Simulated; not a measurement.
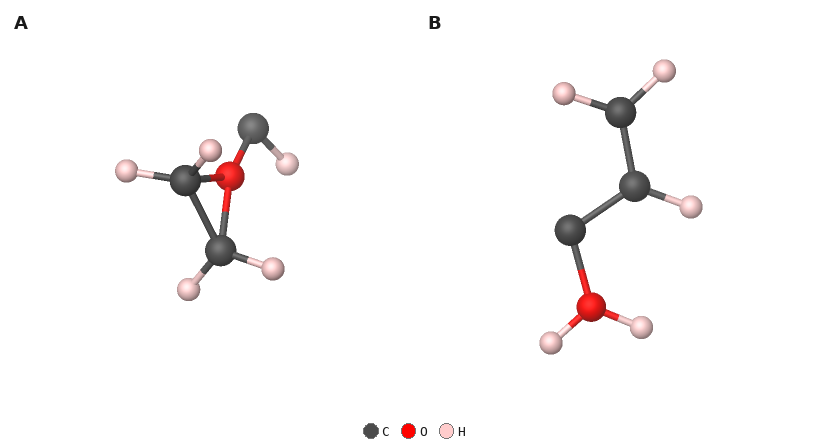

2 stationary structures of one formula. The species has charge +1 and is a spin singlet. Geometries: PBE0-D4/def2-TZVP. Electronic energies: RHF-CCSD(T) (frozen core)/def2-TZVPP, without zero-point energy. No frequency run is at hand to confirm each as a minimum. Each is one conformer, not always the lowest.

> Which structure is the most stable?

B is lowest; A lies 41.4 kcal/mol above it.

Give E(B) − E(A) in kcal/mol at these levels too: PBE0-D4/def2-TZVPP; B3LYP-D4/def2-TZVPP; ωB97M-V/def2-TZVPP; PBE0-D4/def2-TZVP; r2SCAN-D4/def2-TZVPP; PBE-D4/def2-TZVPP; RHF-CCSD(T) (frozen core)/def2-TZVPP.

| level | E(B) − E(A) (kcal/mol) |
| --- | --- |
| PBE0-D4/def2-TZVPP | −42.2 |
| B3LYP-D4/def2-TZVPP | −43.3 |
| ωB97M-V/def2-TZVPP | −43.0 |
| PBE0-D4/def2-TZVP | −41.0 |
| r2SCAN-D4/def2-TZVPP | −42.8 |
| PBE-D4/def2-TZVPP | −41.3 |
| RHF-CCSD(T) (frozen core)/def2-TZVPP | −41.4 |

Time and hardware: 14 timed runs behind this (inputs of 9 atoms) took 1.6 to 69 s of wall time each (median 3.6 s), on 2 threads of Arm Neoverse V1 or Arm Neoverse V2. The hosts were shared, so the times are rough. The program was a development build.
